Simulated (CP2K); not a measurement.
# SiH2O2 (SMILES O[Si]O): a chain of runs

Wanted: a structure relaxation (B3LYP/x2c-SVPall), then the harmonic vibrations of SiH2O2. 

The calculation is run with CP2K 2026.2.

## 1. Starting point

SiH2O2 has 5 atoms, charge 0, and is taken as a singlet. SMILES: `O[Si]O`. The coordinates come from a PBE0-D4/def2-TZVP relaxation. This is one conformer, not always the lowest. The run starts from this shape.

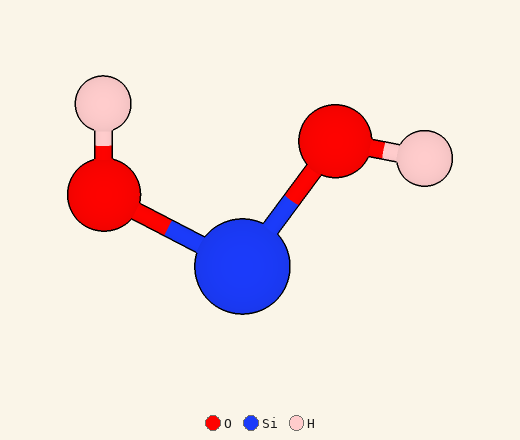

The structure, seen from a chosen angle (oxygen red, silicon blue, hydrogen pink).

## 2. A structure relaxation at B3LYP/x2c-SVPall (ngrids 4) (run 1)

File molecule.xyz:

```xyz
5

O     -1.443200    -0.105600    -0.275000
Si    -0.212000    -0.791300     0.567700
O      1.036000     0.187500     0.068600
H     -1.231900     0.648900    -0.836100
H      1.901100    -0.013100     0.433400
```

File run.inp:

```
&GLOBAL
   PROJECT run
   RUN_TYPE GEO_OPT
   PRINT_LEVEL LOW
&END

&FORCE_EVAL
   METHOD Quickstep
   &DFT
      BASIS_SET_FILE_NAME ./x2c_svpall.basis
      POTENTIAL_FILE_NAME POTENTIAL
      ! Quickstep
      &QS
         METHOD GAPW
         EPS_DEFAULT 1.0E-10
      &END
      ! plane-wave cutoff in Ry
      &MGRID
         CUTOFF 230
         REL_CUTOFF 40
         NGRIDS 4
      &END
      ! cluster boundary conditions
      &POISSON
         PERIODIC NONE
         POISSON_SOLVER MULTIPOLE
      &END
      &SCF
         SCF_GUESS ATOMIC
         EPS_SCF 1.0E-07
         MAX_SCF 80
         ADDED_MOS 5
         &DIAGONALIZATION
            ALGORITHM STANDARD
         &END
         &MIXING
            METHOD DIRECT_P_MIXING
            ALPHA 0.4
         &END
      &END
      ! exchange and correlation
      &XC
         &XC_FUNCTIONAL
            &HYB_GGA_XC_B3LYP
            &END
         &END
         ! exact exchange
         &HF
            FRACTION 0.2
            &SCREENING
               EPS_SCHWARZ 1.0E-09
            &END
            &MEMORY
               MAX_MEMORY 1750
            &END
         &END
      &END
      &PRINT
         &MOMENTS
            PERIODIC F
            REFERENCE COM
            MAX_MOMENT 1
         &END
         &MULLIKEN OFF
         &END
         &HIRSHFELD OFF
         &END
      &END
   &END
   ! structure
   &SUBSYS
      ! box in angstrom
      &CELL
         ABC 9.7 7.8 7.8
         PERIODIC NONE
      &END
      &TOPOLOGY
         COORD_FILE_NAME molecule.xyz
         COORD_FILE_FORMAT XYZ
         &CENTER_COORDINATES
         &END
      &END
      &KIND O
         BASIS_SET x2c-SVPall
         POTENTIAL ALL
      &END
      &KIND Si
         BASIS_SET x2c-SVPall
         POTENTIAL ALL
      &END
      &KIND H
         BASIS_SET x2c-SVPall
         POTENTIAL ALL
      &END
   &END
&END

&MOTION
   &GEO_OPT
      OPTIMIZER BFGS
      MAX_ITER 60
      MAX_FORCE 2.0E-04
      RMS_FORCE 1.3E-04
   &END
   ! extra output
   &PRINT
      &TRAJECTORY
         &EACH
            GEO_OPT 1
         &END
      &END
      &FORCES ON
         &EACH
            GEO_OPT 1
         &END
      &END
      &RESTART OFF
      &END
      &RESTART_HISTORY OFF
      &END
   &END
&END
```

Started as:

```bash
$ OMP_NUM_THREADS=2 cp2k.psmp -i run.inp -o run.out
```

Standard output:

```text
CP2K| version string:                                       CP2K version 2026.2
 CP2K| Input file name                                                   run.inp

 GLOBAL| Basis set file name                                  ./x2c_svpall.basis
 GLOBAL| Potential file name                                           POTENTIAL
 GLOBAL| Coordinate file name                                       molecule.xyz
 GLOBAL| Method name                                                        CP2K
 GLOBAL| Project name                                                        run
 GLOBAL| Run type                                                        GEO_OPT
 GLOBAL| FFT library                                                       FFTW3
 GLOBAL| Diagonalization library                                       ScaLAPACK
 GLOBAL| Global print level                                                  LOW
 GLOBAL| Total number of message passing processes                             1
 GLOBAL| Number of threads for this process                                    2
 GLOBAL| CPU model name                                                  UNKNOWN

 GENERATE|  Preliminary Number of Bonds generated:                             0
 GENERATE|  Achieved consistency in connectivity generation.

 TOTAL NUMBERS AND MAXIMUM NUMBERS

  Total number of            - Atomic kinds:                                   3
                             - Atoms:                                          5
                             - Shell sets:                                    13
                             - Shells:                                        26
                             - Primitive Cartesian functions:                 52
                             - Cartesian basis functions:                     59
                             - Spherical basis functions:                     56

  Maximum angular momentum of the orbital basis functions:                     2

 SCF PARAMETERS         Density guess:                                    ATOMIC
                        --------------------------------------------------------
                        max_scf:                                              80
                        max_scf_history:                                       0
                        max_diis:                                              4
                        --------------------------------------------------------
                        eps_scf:                                        1.00E-07
                        eps_scf_history:                                0.00E+00
                        eps_diis:                                       1.00E-01
                        eps_eigval:                                     1.00E-05
                        --------------------------------------------------------
                        level_shift [a.u.]:                             0.000000
                        added MOs                                         5    0
                        --------------------------------------------------------
                        Mixing method:                           DIRECT_P_MIXING
                        --------------------------------------------------------
                        No outer SCF

 BFGS| Use rational function optimization for step estimation:                NO
 BFGS| Use model Hessian for initial guess:                                  YES
 BFGS| Restart Hessian:                                                       NO
 BFGS| Trust radius:                                                       0.472

 *******************************************************************************
 ***                     STARTING GEOMETRY OPTIMIZATION                      ***
 ***                                   BFGS                                  ***
 *******************************************************************************

 Extrapolation method: initial_guess

 Number of electrons:                                                         32
 Number of occupied orbitals:                                                 16
 Number of molecular orbitals:                                                21

 Number of orbital functions:                                                 56
 Number of independent orbital functions:                                     56

 SCF WAVEFUNCTION OPTIMIZATION

  Step     Update method      Time    Convergence         Total energy    Change
  ------------------------------------------------------------------------------
  Decoupling Energy:                                               0.0002612547
     1 P_Mix/Diag. 0.40E+00    1.6     0.36819932      -441.2014002535 -4.41E+02
  Decoupling Energy:                                               0.0003724817
     2 P_Mix/Diag. 0.40E+00    0.3     0.22449917      -441.0732732419  1.28E-01
  Decoupling Energy:                                               0.0002579521
     3 P_Mix/Diag. 0.40E+00    0.3     0.13819236      -441.0144444131  5.88E-02
  Decoupling Energy:                                               0.0002276515
     4 P_Mix/Diag. 0.40E+00    0.3     0.08430282      -440.9853709056  2.91E-02
[... 4 lines left out ...]
  Decoupling Energy:                                               0.0001997323
[... 42 lines left out ...]
  Dipole moment [Debye]
[... 62 lines left out ...]
  Core Hamiltonian energy:                                   -173.35243793244874
[... 45 lines left out ...]
 OPT| Convergence limit for RMS gradient                            0.0001300000
[... 55 lines left out ...]
  Core Hamiltonian energy:                                   -173.38754271033613
[... 45 lines left out ...]
 OPT| Convergence limit for RMS gradient                            0.0001300000
[... 46 lines left out ...]
  *** SCF run converged in    12 steps ***
[... 53 lines left out ...]
 OPT| Maximum gradient is converged                                           NO
[... 46 lines left out ...]
  Decoupling Energy:                                               0.0002287298
[... 55 lines left out ...]
 OPT| Convergence limit for maximum gradient                        0.0002000000
[... 45 lines left out ...]
  Decoupling Energy:                                               0.0002262826
[... 54 lines left out ...]
 OPT| Maximum step size is converged                                          NO
[... 46 lines left out ...]
  Decoupling Energy:                                               0.0002238008
[... 54 lines left out ...]
 OPT| Maximum step size is converged                                          NO
[... 46 lines left out ...]
  Decoupling Energy:                                               0.0002241123
[... 54 lines left out ...]
 OPT| Maximum step size is converged                                          NO
[... 46 lines left out ...]
  Decoupling Energy:                                               0.0002258414
[... 54 lines left out ...]
 OPT| Maximum step size is converged                                          NO
[... 46 lines left out ...]
  Decoupling Energy:                                               0.0002261768
[... 54 lines left out ...]
 OPT| Maximum step size is converged                                          NO
[... 46 lines left out ...]
  Decoupling Energy:                                               0.0002264096
[... 55 lines left out ...]
 OPT| Convergence limit for RMS step size                           0.0015000000
[... 45 lines left out ...]
  Decoupling Energy:                                               0.0002259833
[... 55 lines left out ...]
 OPT| Convergence limit for maximum gradient                        0.0002000000
[... 55 lines left out ...]
  Core Hamiltonian energy:                                   -173.38449392412440
[... 45 lines left out ...]
 OPT| Convergence limit for RMS gradient                            0.0001300000
[... 53 lines left out ...]
  Exchange-correlation energy:                                 -9.77095305929477
[... 63 lines left out ...]
  Step     Update method      Time    Convergence         Total energy    Change
[... 39 lines left out ...]
  Core Hamiltonian energy:                                   -173.38470724276252
[... 45 lines left out ...]
 OPT| Convergence limit for RMS gradient                            0.0001300000
[... 53 lines left out ...]
  Exchange-correlation energy:                                 -9.77081920861723
[... 63 lines left out ...]
  Step     Update method      Time    Convergence         Total energy    Change
[... 39 lines left out ...]
  Total energy:                                              -440.95160206584069
[... 61 lines left out ...]
  Decoupling Energy:                                               0.0002259659
[... 43 lines left out ...]
  Dipoles are based on the traditional operator.
[... 57 lines left out ...]
  Decoupling Energy:                                               0.0002277736
[... 42 lines left out ...]
  Dipole moment [Debye]
[... 58 lines left out ...]
  Decoupling Energy:                                               0.0002282270
[... 42 lines left out ...]
  Decoupling Energy:                                               0.0002282558
[... 58 lines left out ...]
  Decoupling Energy:                                               0.0002283917
[... 47 lines left out ...]
 OPT| Total energy [hartree]                                     -440.9516092994
[... 53 lines left out ...]
  Decoupling Energy:                                               0.0002285985
[... 55 lines left out ...]
 OPT| Convergence limit for maximum step size                       0.0030000000
[... 45 lines left out ...]
  Decoupling Energy:                                               0.0002285920
[... 54 lines left out ...]
 OPT| Maximum step size is converged                                         YES
[... 1 line left out ...]
 OPT| RMS step size                                                 0.0012561997
 OPT| Convergence limit for RMS step size                           0.0015000000
 OPT| RMS step size is converged                                             YES
 OPT|
 OPT| Maximum gradient                                              0.0000735751
 OPT| Convergence limit for maximum gradient                        0.0002000000
 OPT| Maximum gradient is converged                                          YES
 OPT|
 OPT| RMS gradient                                                  0.0000273962
 OPT| Convergence limit for RMS gradient                            0.0001300000
 OPT| RMS gradient is converged                                              YES
 OPT| **************************************************************************
 OPT| Estimated peak process memory after this step [MiB]                    588

 *******************************************************************************
 ***                    GEOMETRY OPTIMIZATION COMPLETED                      ***
 *******************************************************************************

 write_final_structure: Optimization converged, writing XYZ file gladly:
  run-FINAL-1_22.xyz

 write_final_structure: Optimization converged, writing CIF file gladly:
  run-FINAL-1_22.cif

 write_final_structure: Done!

                    Reevaluating energy at the minimum

 Extrapolation method: ASPC

 Number of electrons:                                                         32
 Number of occupied orbitals:                                                 16
 Number of molecular orbitals:                                                21

 Number of orbital functions:                                                 56
 Number of independent orbital functions:                                     56

 SCF WAVEFUNCTION OPTIMIZATION

  Step     Update method      Time    Convergence         Total energy    Change
  ------------------------------------------------------------------------------
  Decoupling Energy:                                               0.0002284459
     1 P_Mix/Diag. 0.40E+00    0.8     0.00076906      -440.9516074205 -4.41E+02
  Decoupling Energy:                                               0.0002285323
     2 P_Mix/Diag. 0.40E+00    0.3     0.00047974      -440.9516084610 -1.04E-06
  Decoupling Energy:                                               0.0002285764
     3 DIIS/Diag.  0.25E-04    0.3     0.00030530      -440.9516091040 -6.43E-07
  Decoupling Energy:                                               0.0002285947
     4 DIIS/Diag.  0.20E-04    0.3     0.00000186      -440.9516101056 -1.00E-06
  Decoupling Energy:                                               0.0002285938
     5 DIIS/Diag.  0.18E-04    0.3     0.00001328      -440.9516101059 -2.90E-10
  Decoupling Energy:                                               0.0002285944
     6 DIIS/Diag.  0.12E-04    0.3     0.00000587      -440.9516101067 -7.71E-10
  Decoupling Energy:                                               0.0002285930
     7 DIIS/Diag.  0.16E-05    0.3     0.00000061      -440.9516101068 -1.41E-10
  Decoupling Energy:                                               0.0002285920
     8 DIIS/Diag.  0.83E-06    0.3     0.00000035      -440.9516101068 -2.50E-12
  Decoupling Energy:                                               0.0002285916
     9 DIIS/Diag.  0.42E-06    0.3     0.00000012      -440.9516101068 -4.55E-13
  Decoupling Energy:                                               0.0002285920
    10 DIIS/Diag.  0.13E-06    0.3     0.00000004      -440.9516101068 -5.68E-14

  *** SCF run converged in    10 steps ***

  Electronic density on regular grids:        -21.3777521321       10.6222478679
  Core density on regular grids:               32.0000000000       -0.0000000000
  Hard and soft densities (Lebedev):          -41.0031611063      -30.3809168624
  Total Rho_soft + Rho1_hard - Rho1_soft      -31.9999963759
  Total charge density (r-space):               0.0000036241
  Total Rho_soft + Rho0_soft (g-space):         0.0000038496

  Overlap energy of the core charge distribution:               0.00000010632391
  Self energy of the core charge distribution:               -274.30159561820341
  Core Hamiltonian energy:                                   -173.38558302748780
  Hartree energy:                                              68.29195270729289
  Exchange-correlation energy:                                 -9.77073821496416
  Hartree-Fock Exchange energy:                                -7.52078343978736

  GAPW| Exc from hard and soft atomic rho1:                   -21.68184733062820
  GAPW| local Eh = 1 center integrals:                        -22.58301528938518

  Total energy:                                              -440.95161010683933

 ELECTRIC/MAGNETIC MOMENTS
  Reference Point [Bohr]              8.41425700      6.89604790      7.96461452
  Charges
    Electronic=    -32.00000000    Core=    32.00000000    Total=     0.00000000
  Dipoles are based on the traditional operator.
  Dipole moment [Debye]
    X=  0.1862570E+01 Y=  0.7743292E+00 Z= -0.2219470E+00  Total=      2.0292884

 ENERGY| Total FORCE_EVAL ( QS ) energy [hartree]           -440.951610106839325

 MEMORY| Estimated peak process memory [MiB]                                 588

 -------------------------------------------------------------------------------
 -                                                                             -
 -                                T I M I N G                                  -
 -                                                                             -
 -------------------------------------------------------------------------------
 SUBROUTINE                       CALLS  ASD         SELF TIME        TOTAL TIME
                                MAXIMUM       AVERAGE  MAXIMUM  AVERAGE  MAXIMUM
 CP2K                                 1  1.0    0.028    0.028  224.152  224.152
 cp_geo_opt                           1  2.0    0.000    0.000  223.966  223.966
 geoopt_bfgs                          1  3.0    0.004    0.004  223.966  223.966
 cp_eval_at                          24  4.0    0.004    0.004  223.952  223.952
 qs_forces                           23  5.0    0.002    0.002  220.589  220.589
 rebuild_ks_matrix                  278  9.7    0.001    0.001  216.892  216.892
 qs_ks_build_kohn_sham_matrix       278 10.7    0.045    0.045  216.891  216.891
 hfx_ks_matrix                      278 11.7    0.007    0.007  150.892  150.892
 qs_ks_update_qs_env_forces          23  6.0    0.000    0.000  138.029  138.029
 derivatives_four_center             23 10.0    0.003    0.003  132.221  132.221
 derivatives_four_center_main        23 11.0    0.172    0.172  132.216  132.216
 derivatives_four_center_bin       1435 12.0  132.044  132.044  132.044  132.044
 qs_energies                         24  6.0    0.001    0.001   85.861   85.861
 scf_env_do_scf                      24  7.0    0.001    0.001   85.123   85.123
 scf_env_do_scf_inner_loop          255  8.0    0.023    0.023   85.122   85.122
 -------------------------------------------------------------------------------

 -------------------------------------------------------------------------------
```

It took 3.7 min on 2 threads of Arm Neoverse V2, shared host; peak memory 0.57 GiB.

Step by step:

| step | energy from the first frame kept (eV) |
| --- | --- |
| 0 | 0.0000 |
| 1 | -0.0123 |
| 2 | -0.0174 |
| 3 | -0.0181 |
| 4 | -0.0189 |
| 5 | -0.0193 |
| 6 | -0.0198 |
| 7 | -0.0200 |
| 8 | -0.0202 |
| 9 | -0.0202 |
| 10 | -0.0203 |
| 11 | -0.0203 |
| 12 | -0.0203 |
| 13 | -0.0204 |
| 14 | -0.0204 |
| 15 | -0.0204 |
| 16 | -0.0204 |
| 17 | -0.0205 |
| 18 | -0.0206 |
| 19 | -0.0206 |
| 20 | -0.0206 |
| 21 | -0.0207 |
| 22 | -0.0207 |

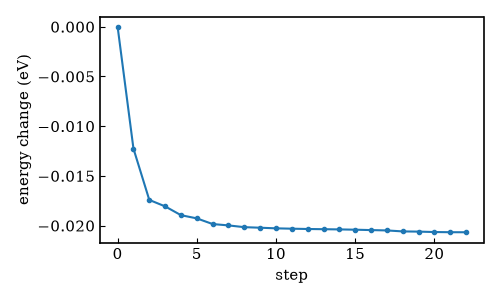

Energy along the run.

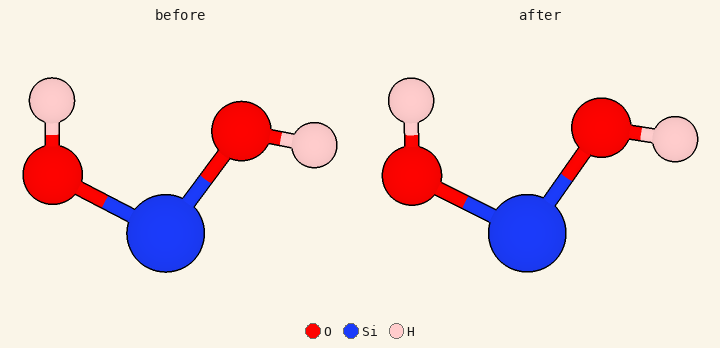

Before and after, at one scale.

After the run. Bond lengths: O1–Si2 1.665 Å, Si2–O3 1.680 Å, O1–H4 0.971 Å, O3–H5 0.966 Å. Angles: O1–Si2–O3 98.9°, Si2–O1–H4 116.6°, Si2–O3–H5 116.7°.

(Continued in part 2 of 2.)
